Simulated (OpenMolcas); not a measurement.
## Geometry relaxation, with input and output: AlNH$_{3}$ (part 1 of 5)

AlNH$_{3}$, multiplicity 2, SMILES [NH2][AlH], computed with CASSCF/ANO-RCC-VDZP, DKH2 (OpenMolcas 26.06).

The geometry comes from this level: PBE0-D4/def2-TZVP.

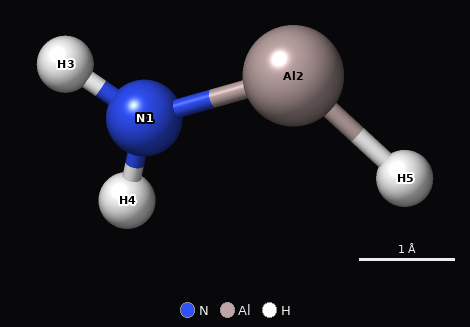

**Figure 1.** The starting structure (ball-and-stick view, seen at an oblique angle; atoms are numbered from 1 in the order of the input). Sticks mark near contacts. Bond lengths as drawn: Al–H 1.60 Å, Al–N 1.77 Å and H–N 1.01 Å.

Input
```
&GATEWAY
 Coord
 5
 angstrom
 N       -0.116600      -0.660800       0.175100
 Al       0.836600       0.833900       0.120800
 H        0.148500      -1.505300       0.655500
 H       -1.010300      -0.782800      -0.277400
 H        0.191800       2.041400      -0.715400
 Basis
 ANO-RCC-VDZP
 Group
 NoSym
 RICD
>>> COPY $CurrDir/step2.RasOrb $Project.RasOrb
>>> EXPORT MOLCAS_MAXITER=40
>>> Do While

&SEWARD

&RASSCF
 FileOrb
 $Project.RasOrb
 Spin
 2
 Nactel
 3 0 0
 Inactive
 10
 Ras2
 3
 OrbListing
 Nothing
 OrbAppear
 Compact

&SLAPAF
>>> EndDo
```

Hardware: 1 thread of Intel Xeon @ 2.50GHz (Skylake/Cascade Lake), 96 GiB of memory available, shared host.

Launch command:
```bash
export MOLCAS_MEM=1860
pymolcas step6.input > step6.log
```

Log
```
--- Start Module: gateway ---

                                              &GATEWAY

                       available to each process: 1.9 GB of memory, 1 thread

++    Symmetry information:
      ---------------------

                    Character Table for C1

                             E
                    a        1  x, y, xy, Rz, z, xz, Ry, yz, Rx, I
--

++    Basis set information:
      ----------------------

      Basis set label: N.ANO-RCC...3S2P1D.

      Electronic valence basis set:
      ------------------
      Associated Effective Charge   7.000000 au
      Associated Actual Charge      7.000000 au
      Nuclear Model: Point charge

      Shell  nPrim  nBasis  Cartesian Spherical Contaminant
         s      14       3        X
         p       9       2        X
         d       4       1                 X

      Basis set label: AL.ANO-RCC...4S3P1D.

      Electronic valence basis set:
      ------------------
      Associated Effective Charge  13.000000 au
      Associated Actual Charge     13.000000 au
      Nuclear Model: Point charge

      Shell  nPrim  nBasis  Cartesian Spherical Contaminant
         s      17       4        X
         p      12       3        X
         d       5       1                 X

      Basis set label: H.ANO-RCC...2S1P.

      Electronic valence basis set:
      ------------------
      Associated Effective Charge   1.000000 au
      Associated Actual Charge      1.000000 au
      Nuclear Model: Point charge

      Shell  nPrim  nBasis  Cartesian Spherical Contaminant
         s       8       2        X
         p       4       1        X
--

++    Molecular structure info:
      -------------------------

                    ************************************************
                    **** Cartesian Coordinates / bohr, angstrom ****
                    ************************************************

     Center  Label                x              y              z                     x              y              z
        1      N1              -0.220342      -1.248731       0.330891             -0.116600      -0.660800       0.175100
        2      AL2              1.580945       1.575843       0.228279              0.836600       0.833900       0.120800
        3      H3               0.280624      -2.844605       1.238715              0.148500      -1.505300       0.655500
        4      H4              -1.909190      -1.479278      -0.524210             -1.010300      -0.782800      -0.277400
        5      H5               0.362449       3.857687      -1.351910              0.191800       2.041400      -0.715400

                    ***************************************
                    *    InterNuclear Distances / bohr    *
                    ***************************************

               1 N1            2 AL2           3 H3            4 H4            5 H5
    1 N1       0.000000
    2 AL2      3.351624        0.000000
    3 H3       1.903136        4.717221        0.000000
    4 H4       1.906976        4.699047        3.125270        0.000000
    5 H5       5.408047        3.031261        7.186011        5.859063        0.000000

                    *******************************************
                    *    InterNuclear Distances / angstrom    *
                    *******************************************

               1 N1            2 AL2           3 H3            4 H4            5 H5
    1 N1       0.000000
    2 AL2      1.773603        0.000000
    3 H3       1.007096        2.496246        0.000000
    4 H4       1.009128        2.486629        1.653822        0.000000
    5 H5       2.861815        1.604074        3.802673        3.100483        0.000000

                    **************************************
                    *    Valence Bond Angles / degree    *
                    **************************************
                          Atom centers                 Phi
                      3 H3       1 N1       4 H4       110.22
--

            Nuclear Potential Energy             46.23509202 au

--- Stop Module: gateway /rc=_RC_ALL_IS_WELL_ ---
--- Module gateway spent 1 second ---

>>> COPY step2.RasOrb step6.RasOrb

>>> EXPORT MOLCAS_MAXITER = 40

--- Start Module: seward ---

                                              &SEWARD

                       available to each process: 1.9 GB of memory, 1 thread

               SEWARD will generate:
                  Multipole Moment integrals up to order  2
                  Kinetic Energy integrals
                  Nuclear Attraction integrals (point charge)
                  One-Electron Hamiltonian integrals
                  Velocity integrals
                  Relativistic Douglas-Kroll-Hess integrals:
                    - Parametrization         : EXP
                    - DKH order of Hamiltonian: 2
                    - DKH order of Properties : 0
                         - multipole moment operators
                         - electric potential operators
                         - contact operators
                  Orbital angular momentum around (  0.8702   0.5581   0.2306 )
                  Velocity quadrupole around (  0.8702   0.5581   0.2306 )
                  Atomic mean-field integrals
                  RI decomposed two-electron repulsion integrals stored Cholesky style
                   - acCD auxiliary basis
                   - CD Threshold:   1.00E-04

                   Integrals are discarded if absolute value <: 1.00E-14
                   Integral cutoff threshold is set to       <: 1.00E-16

            Nuclear Potential Energy             46.23509202 au

      Basis set specifications :
      Symmetry species         a
      Basis functions           47

--- Stop Module: seward /rc=_RC_ALL_IS_WELL_ ---
--- Module seward spent 2 seconds ---

--- Start Module: rasscf ---

                                              &RASSCF

                       available to each process: 1.9 GB of memory, 1 thread

      Header of the ONEINT file:
      --------------------------

      OrdInt status: non-squared

      Cartesian coordinates in angstrom:
      -----------------------------------------------------
      No.  Label        X            Y            Z
      -----------------------------------------------------
       1   N1        -0.11660000  -0.66080000   0.17510000
       2   AL2        0.83660000   0.83390000   0.12080000
       3   H3         0.14850000  -1.50530000   0.65550000
       4   H4        -1.01030000  -0.78280000  -0.27740000
       5   H5         0.19180000   2.04140000  -0.71540000
      -----------------------------------------------------
      Nuclear repulsion energy =   46.23509202

++    Wave function specifications:
      -----------------------------

      Number of closed shell electrons          20
      Number of electrons in active shells       3
      Max number of holes in RAS1 space          0
      Max nr of electrons in RAS3 space          0
      Number of inactive orbitals               10
      Number of active orbitals                  3
      Number of secondary orbitals              34
      Spin quantum number                      0.5
      State symmetry                             1
--

++    Orbital specifications:
      -----------------------

      Symmetry species                           1
                                                 a
      Frozen orbitals                            0
      Inactive orbitals                         10
      Active orbitals                            3
      RAS1 orbitals                              0
      RAS2 orbitals                              3
      RAS3 orbitals                              0
      Secondary orbitals                        34
      Deleted orbitals                           0
      Number of basis functions                 47
--

++    CI expansion specifications:
      ----------------------------

      Number of CSFs                             8
      Number of determinants                     9
      Number of root(s) required                 1
      Root chosen for geometry opt.              1
      CI root used                               1

      highest root included in the CI            1
      max. size of the explicit Hamiltonian      8
--

++    Optimization specifications:
      ----------------------------

      RASSCF algorithm: LK RI/DF
      Maximum number of macro iterations       200
      Maximum number of SX iterations          100
      Threshold for RASSCF energy            1.000E-08
      Threshold for max MO rotation          1.000E-01
      Threshold for max BLB element          1.000E-04
      Level shift parameter                  5.000E-01
      Make Quasi-Newton update
--

      The MO-coefficients are taken from the file:
      step6.RasOrb
      Title: RASSCF average (pseudo-natural) orbitals

      Total molecular charge    0.00

      ************************************************************************************************************************
      *                                            Wave function control section                                             *
      ************************************************************************************************************************

                                         RASSCF iterations: Energy and convergence statistics
                                         ----------------------------------------------------

          iter iter root      energy       change     param      element    value   shift minimum  type update hh:mm:ss
 Nr of preliminary CI iterations:   1
        1   1   22    1  -298.60683350    0.00E+00  -1.06E-01*  11  35 1 -2.25E-02*  0.20   0.00    SX    NO    0:00:00
        2   1   17    1  -298.61145912   -4.63E-03* -6.30E-02   11  20 1 -8.54E-03*  0.20   0.00    SX    NO    0:00:00
        3   1   16    1  -298.61275309   -1.29E-03* -3.69E-02   11  24 1  4.55E-03*  0.20   0.00    SX    NO    0:00:00
        4   1   16    1  -298.61324922   -4.96E-04* -2.26E-02   11  20 1 -2.73E-03*  0.20   0.00    SX    NO    0:00:00
        5   1   16    1  -298.61347704   -2.28E-04* -2.99E-02   11  20 1 -1.79E-03*  0.19   2.50    LS   YES    0:00:00
        6   1   16    1  -298.61365744   -1.80E-04* -2.24E-02   12  30 1 -7.37E-04*  0.19   1.82    LS   YES    0:00:00
        7   1   14    1  -298.61370435   -4.69E-05*  1.37E-02   12  34 1  6.91E-04*  0.19   1.13    QN   YES    0:00:00
        8   1   14    1  -298.61374470   -4.04E-05*  1.92E-02   11  24 1 -7.66E-04*  0.19   2.50    LS   YES    0:00:00
        9   1   15    1  -298.61377835   -3.36E-05*  1.37E-02   11  24 1 -9.78E-04*  0.19   1.75    LS   YES    0:00:00
       10   1   15    1  -298.61378591   -7.56E-06*  6.00E-03   11  24 1 -1.11E-03*  0.19   1.05    QN   YES    0:00:00
       11   1   13    1  -298.61379432   -8.41E-06* -2.93E-03   11  24 1 -4.02E-04*  0.19   1.48    QN   YES    0:00:00
       12   1   12    1  -298.61379674   -2.42E-06* -1.62E-03    9  12 1 -1.24E-04*  0.19   1.27    QN   YES    0:00:00
       13   1   12    1  -298.61379735   -6.14E-07* -1.41E-03   11  24 1  1.73E-04*  0.19   1.57    QN   YES    0:00:00
       14   1   11    1  -298.61379761   -2.58E-07* -3.66E-04   11  24 1  9.73E-05   0.19   1.22    QN   YES    0:00:00
       15   1   10    1  -298.61379764   -3.68E-08* -1.19E-04   11  24 1  2.01E-05   0.19   1.24    QN   YES    0:00:00
       16   1    7    1  -298.61379765   -5.20E-09  -7.27E-05   11  18 1  7.27E-06   0.19   1.23    QN   YES    0:00:00
      Convergence after 16 iterations
       17   1    7    1  -298.61379765   -9.53E-10  -7.27E-05   11  24 1 -4.49E-06   0.19   1.23    QN   YES    0:00:00

      ************************************************************************************************************************
                                                      Wave function printout:
                       occupation of active orbitals, and spin coupling of open shells (u,d: Spin up or down)
      ************************************************************************************************************************

      Note: transformation to natural orbitals
      has been made, which may change the order of the CSFs.

      printout of CI-coefficients larger than  0.05 for root  1
      energy=    -298.613798
      conf/sym  111     Coeff  Weight
             1  2u0   0.99385 0.98774
             8  0u2   0.08900 0.00792

      Natural orbitals and occupation numbers for root  1
      sym 1:   1.977731   1.001159   0.021110

      ************************************************************************************************************************
      *                                                    Final results                                                     *
      ************************************************************************************************************************

++    Final optimization conditions:
      ------------------------------

      Average CI energy                            -298.61379765
      RASSCF energy for state  1                   -298.61379765
      Super-CI energy                                -0.00000000
      RASSCF energy change                           -0.00000000
      Max change in MO coefficients              -1.065E-04
      Max non-diagonal density matrix element    -7.266E-05
      Maximum BLB matrix element                 -4.488E-06
      (orbital pair  11,  24 in symmetry   1)
      Norm of electronic gradient            1.052E-05
--

      Final state energy(ies):
      ------------------------

::    RASSCF root number  1 Total energy:   -298.61379765
      Von Neumann Entropy (Root   1) =  0.58502

      Mulliken population analysis for root number:  1
      -----------------------------------------------

++    Molecular charges:
      ------------------

      Mulliken charges per centre
      ---------------------------

                N1      AL2     H3      H4      H5
      Total    7.4080 12.5646  0.9900  0.9827  1.0546

      N-E     -0.4080  0.4354  0.0100  0.0173 -0.0546

      Total electronic charge=   23.000000

      Total            charge=   -0.000000
--

      Expectation values of various properties for root number:  1
      -----------------------------------------------------------

++    Molecular properties:
      ---------------------
```

Time and hardware: the OpenMolcas run behind this (5 atoms in its input) took 37 s (wall time) on one thread of Intel Xeon Platinum 8259CL (Skylake/Cascade Lake). The machine was shared, so the time is rough.
